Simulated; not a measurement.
# Electron bands of 1T-SnSe₂ bilayer in an electric field

1T-SnSe₂ bilayer, with a = 3.828 Å in the plane. A PBE calculation by the program (a plane-wave cutoff of 420 eV and 12 × 12 × 1 k-points). The field stands at right angles to the layer. Each panel has its zero at its own valence-band top.

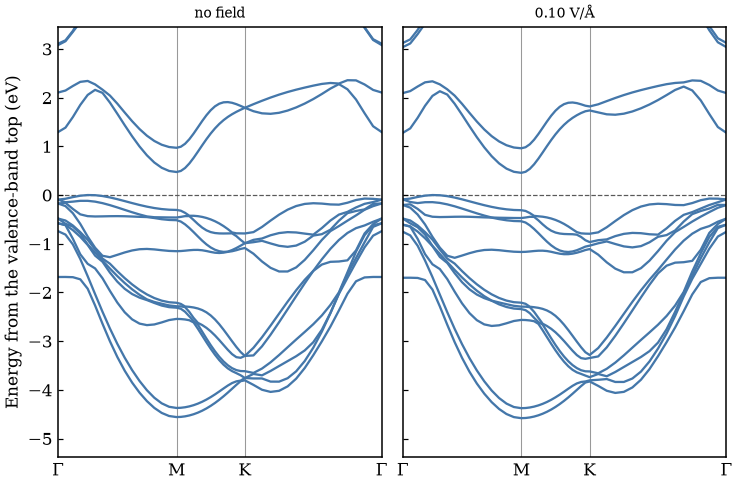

| field | gap on the path (eV) | smallest vertical gap (eV) | valence top | conduction bottom |
| --- | --- | --- | --- | --- |
| no field | 0.47 | 0.78 | between Γ and M (about 25 % of the way from Γ) | M |
| 0.10 V/Å | 0.46 | 0.77 | between Γ and M (about 25 % of the way from Γ) | M |

The gap on this path changes by less than 0.02 eV. Spin–orbit coupling is left out.

Wall times of the underlying runs (PBE-D3(BJ), SnSe2, 6 atoms, k-mesh 12×12×1, cutoff 420 eV), all on 4 threads of Intel Xeon 6975P-C (Granite Rapids), shared host:

| run | wall time |
| --- | --- |
| SCF, bands and DOS | 20 s |
| SCF and bands | 14 s |
